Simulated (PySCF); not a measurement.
# SnSe (SMILES [Se][Sn]) at CCSD(T)/def2-TZVP (core potential)

Aim: the energy change on altering one bond length of SnSe at CCSD(T)/def2-TZVP (core potential), from 2 runs. Input form: a Python script.

Program for the calculation: PySCF 2.14.0.

1 further run of the same task is left out (set aside as unsound or not needed). Runs told in other sessions of the task aren't counted.

**1. Starting point**

SnSe has 2 atoms, charge 0, and is taken as a singlet. As SMILES, `[Se][Sn]`. The shape comes from GFN2-xTB, which is rough for such elements, and wasn't checked as a minimum.

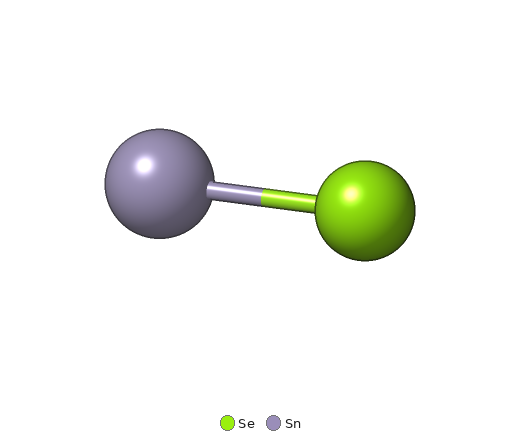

The structure, seen from a chosen angle (selenium green, tin purple).

**2. A single-point energy at CCSD(T)/def2-TZVP (core potential)**

Input file job.py:

```python
# SnSe
from pyscf import gto, cc

mol = gto.Mole()
mol.atom = '''
Se     0.000000     0.000000     0.000000
Sn     0.000000     0.000000     2.338340
'''
mol.max_memory = 1860
mol.verbose = 4
mol.ecp = {'Sn': 'def2-svp'}
mol.spin = 0
mol.basis = 'def2-tzvp'
mol.build()

mf = mol.RHF()
mf.conv_tol = 1e-10
mf.kernel()
if not mf.converged:
    mf = mf.newton().run(mf.mo_coeff, mf.mo_occ)

mycc = cc.CCSD(mf, frozen=13)
mycc.kernel()
e_t = mycc.ccsd_t()
e_tot = mycc.e_tot + e_t
print(f'total energy: {e_tot:.8f} hartree')
```

The run is started by

```bash
$ OMP_NUM_THREADS=1 python job.py
```

The log of the run:

```text
<dir> SyntaxWarning: invalid escape sequence '\W'
  S = {(paw_set(r)[0], bool(re.search(r"spin_orbit\W+true|paw_fr", str((r.get("files") or {}).get("input") or "")) or re.search("(?i)spin.orbit\W+(value\W+)?(true|yes)|value\W+spin-orbit", json.dumps(r.get("inputs"), default=str)))) for r in records}

PySCF version 2.14.0

[INPUT] num. atoms = 2
[INPUT] num. electrons = 56
[INPUT] charge = 0
[INPUT] spin (= nelec alpha-beta = 2S) = 0
[INPUT] symmetry False subgroup None
[INPUT] Mole.unit = angstrom
[INPUT] Symbol           X                Y                Z      unit          X                Y                Z       unit  Magmom
[INPUT]  1 Se     0.000000000000   0.000000000000   0.000000000000 AA    0.000000000000   0.000000000000   0.000000000000 Bohr   0.0
[INPUT]  2 Sn     0.000000000000   0.000000000000   2.338340000000 AA    0.000000000000   0.000000000000   4.418822186115 Bohr   0.0

nuclear repulsion = 169.275876804981
number of shells = 32
number of NR pGTOs = 194
number of NR cGTOs = 98
basis = def2-tzvp
ecp = {'Sn': 'def2-svp'}

******** <class 'pyscf.scf.hf.RHF'> ********
method = RHF
initial guess = minao
damping factor = 0
level_shift factor = 0
DIIS = <class 'pyscf.scf.diis.CDIIS'>
diis_start_cycle = 1
diis_space = 8
diis_damp = 0
SCF conv_tol = 1e-10
SCF conv_tol_grad = None
SCF max_cycles = 50
direct_scf = True
direct_scf_tol = 1e-13
Set gradient conv threshold to 1e-05
Initial guess from minao.
init E= -2574.9559471889
  HOMO = -0.630902207821667  LUMO = -0.454445062123367  gap/eV = 4.80164
cycle= 1 E= -2612.3584846149  delta_E= -37.4  |g|=  2.3  |ddm|= 30.9
  HOMO = -0.162637397695917  LUMO = 0.0828914821709764  gap/eV = 6.68118
cycle= 2 E= -2612.77852611186  delta_E= -0.42  |g|= 1.52  |ddm|= 5.21
  HOMO = -0.280605827516898  LUMO = -0.00328440625300075  gap/eV = 7.54630
cycle= 3 E= -2613.24045706541  delta_E= -0.462  |g|= 0.223  |ddm|= 2.18
  HOMO = -0.339792899048953  LUMO = -0.00354021375506838  gap/eV = 9.14990
cycle= 4 E= -2613.25073119756  delta_E= -0.0103  |g|= 0.0952  |ddm|= 0.257
  HOMO = -0.331074815154266  LUMO = -0.00192773692458244  gap/eV = 8.95655
cycle= 5 E= -2613.25229768257  delta_E= -0.00157  |g|= 0.0166  |ddm|= 0.116
  HOMO = -0.332251737307116  LUMO = -0.00192637979670075  gap/eV = 8.98861
cycle= 6 E= -2613.25263378224  delta_E= -0.000336  |g|= 0.00557  |ddm|= 0.0787
  HOMO = -0.331777301181272  LUMO = -0.00171045074744863  gap/eV = 8.98158
cycle= 7 E= -2613.25267950804  delta_E= -4.57e-05  |g|= 0.00278  |ddm|= 0.0218
  HOMO = -0.331873337983096  LUMO = -0.00177005019741676  gap/eV = 8.98257
cycle= 8 E= -2613.25268974052  delta_E= -1.02e-05  |g|= 0.000747  |ddm|= 0.011
  HOMO = -0.331928567085401  LUMO = -0.00177827312105432  gap/eV = 8.98385
cycle= 9 E= -2613.25269045192  delta_E= -7.11e-07  |g|= 0.000119  |ddm|= 0.00295
  HOMO = -0.331930736618171  LUMO = -0.00177816255781372  gap/eV = 8.98391
cycle= 10 E= -2613.2526904638  delta_E= -1.19e-08  |g|= 4.48e-05  |ddm|= 0.000406
  HOMO = -0.331921598234705  LUMO = -0.00178365083999289  gap/eV = 8.98351
cycle= 11 E= -2613.25269046472  delta_E= -9.21e-10  |g|= 7.97e-06  |ddm|= 0.000126
  HOMO = -0.331923065263164  LUMO = -0.00178452896523974  gap/eV = 8.98353
cycle= 12 E= -2613.25269046477  delta_E= -5.09e-11  |g|= 2.46e-06  |ddm|= 3.72e-05
  HOMO = -0.331922333934106  LUMO = -0.00178453255555321  gap/eV = 8.98351
Extra cycle  E= -2613.25269046477  delta_E= -4.09e-12  |g|= 1.53e-06  |ddm|= 7.1e-06
converged SCF energy = -2613.25269046477

******** <class 'pyscf.cc.ccsd.CCSD'> ********
CC2 = 0
CCSD nocc = 15, nmo = 85
frozen orbitals 13
max_cycle = 50
direct = 0
conv_tol = 1e-07
conv_tol_normt = 1e-05
diis_space = 6
diis_start_cycle = 0
diis_start_energy_diff = 1e+09
Init t2, MP2 energy = -2613.81731518415  E_corr(MP2) -0.56462471937841
Init E_corr(CCSD) = -0.564624719379216
cycle = 1  E_corr(CCSD) = -0.535492507655924  dE = 0.0291322117  norm(t1,t2) = 0.0922042
cycle = 2  E_corr(CCSD) = -0.554748996275207  dE = -0.0192564886  norm(t1,t2) = 0.0376911
cycle = 3  E_corr(CCSD) = -0.553178430198148  dE = 0.00157056608  norm(t1,t2) = 0.0310882
cycle = 4  E_corr(CCSD) = -0.554438812868416  dE = -0.00126038267  norm(t1,t2) = 0.0111704
cycle = 5  E_corr(CCSD) = -0.555039600734846  dE = -0.000600787866  norm(t1,t2) = 0.00333975
cycle = 6  E_corr(CCSD) = -0.554706299008889  dE = 0.000333301726  norm(t1,t2) = 0.00136792
cycle = 7  E_corr(CCSD) = -0.554688771156172  dE = 1.75278527e-05  norm(t1,t2) = 0.000298521
cycle = 8  E_corr(CCSD) = -0.554721426634736  dE = -3.26554786e-05  norm(t1,t2) = 8.35897e-05
cycle = 9  E_corr(CCSD) = -0.554714970842873  dE = 6.45579186e-06  norm(t1,t2) = 2.99506e-05
cycle = 10  E_corr(CCSD) = -0.554713859810476  dE = 1.1110324e-06  norm(t1,t2) = 7.14498e-06
cycle = 11  E_corr(CCSD) = -0.554714268513113  dE = -4.08702637e-07  norm(t1,t2) = 3.05367e-06
cycle = 12  E_corr(CCSD) = -0.554714109676505  dE = 1.58836609e-07  norm(t1,t2) = 8.0827e-07
cycle = 13  E_corr(CCSD) = -0.554714145879332  dE = -3.6202827e-08  norm(t1,t2) = 3.26582e-07
CCSD converged
E(CCSD) = -2613.807404610654  E_corr = -0.5547141458793315
CCSD(T) correction = -0.0243600647683522
total energy: -2613.83176468 hartree
```

It took 68 s on 1 thread of Arm Neoverse V1, shared host; peak memory 0.59 GiB.

**3. The distorted shape**

Input file input.xyz:

```xyz
2

Se     0.000000     0.000000    -0.350760
Sn     0.000000     0.000000     2.338340
```

Input file input.py:

```python
from pyscf import gto, cc

molecule = gto.M(
    atom='input.xyz',
    max_memory=1860,
    ecp={'Sn': 'def2-svp'},
    basis='def2-tzvp',
    verbose=3,
    charge=0,
)

myscf = molecule.RHF()
myscf.conv_tol = 1e-10
myscf.kernel()
if not myscf.converged:
    myscf = myscf.newton().run(myscf.mo_coeff, myscf.mo_occ)

mycc = cc.CCSD(myscf, frozen=13)
mycc.kernel()
e_t = mycc.ccsd_t()
energy = mycc.e_tot + e_t
print(f'total energy: {energy:.8f} hartree')
```

The run is started by

```bash
$ OMP_NUM_THREADS=1 python input.py
```

The log of the run:

```text
<dir> SyntaxWarning: invalid escape sequence '\W'
  S = {(paw_set(r)[0], bool(re.search(r"spin_orbit\W+true|paw_fr", str((r.get("files") or {}).get("input") or "")) or re.search("(?i)spin.orbit\W+(value\W+)?(true|yes)|value\W+spin-orbit", json.dumps(r.get("inputs"), default=str)))) for r in records}
converged SCF energy = -2613.21435791437
E(CCSD) = -2613.77395637131  E_corr = -0.5595984569409352
CCSD(T) correction = -0.0301747251706244
total energy: -2613.80413110 hartree
```

Run time: 68 s. Hardware: 1 thread of Arm Neoverse V1, shared host; peak memory 0.59 GiB.

**4. Results**

At CCSD(T)/def2-TZVP (core potential), 13 core orbitals frozen:

```
                                                           quantity           value
                                          first shape: total energy  -2613.83176 Eh
                  first shape: dipole moment (Hartree–Fock density)          3.97 D
                   first shape: HOMO energy (Hartree–Fock orbitals)        -9.03 eV
                   first shape: LUMO energy (Hartree–Fock orbitals)        -0.05 eV
                 first shape: HOMO–LUMO gap (Hartree–Fock orbitals)         8.98 eV
          first shape: correlation energy (13 core orbitals frozen)      -579.1 mEh
                                        first shape: (T) correction      -24.36 mEh
                                         first shape: T1 diagnostic           0.020
                                      distorted shape: total energy  -2613.80413 Eh
              distorted shape: dipole moment (Hartree–Fock density)          6.01 D
               distorted shape: HOMO energy (Hartree–Fock orbitals)        -8.17 eV
               distorted shape: LUMO energy (Hartree–Fock orbitals)        -0.73 eV
             distorted shape: HOMO–LUMO gap (Hartree–Fock orbitals)         7.44 eV
      distorted shape: correlation energy (13 core orbitals frozen)      -589.8 mEh
                                    distorted shape: (T) correction      -30.17 mEh
                                     distorted shape: T1 diagnostic           0.034
energy change with the Se1–Sn2 bond stretched from 2.338 to 2.689 Å        0.752 eV
```

What this shows: With the Se1–Sn2 bond stretched from 2.338 to 2.689 Å the energy rises by 0.75 eV (17.3 kcal/mol). The first shape isn't relaxed at this level, so the change isn't measured from a minimum. The T1 diagnostic (first shape) of 0.020 is above the customary mark for such species, so a single reference may not serve. The triples (first shape) make up 4.2 % of the correlation energy. The T1 diagnostic (distorted shape) of 0.034 is above the customary mark for such species, so a single reference may not serve. The triples (distorted shape) make up 5.1 % of the correlation energy.
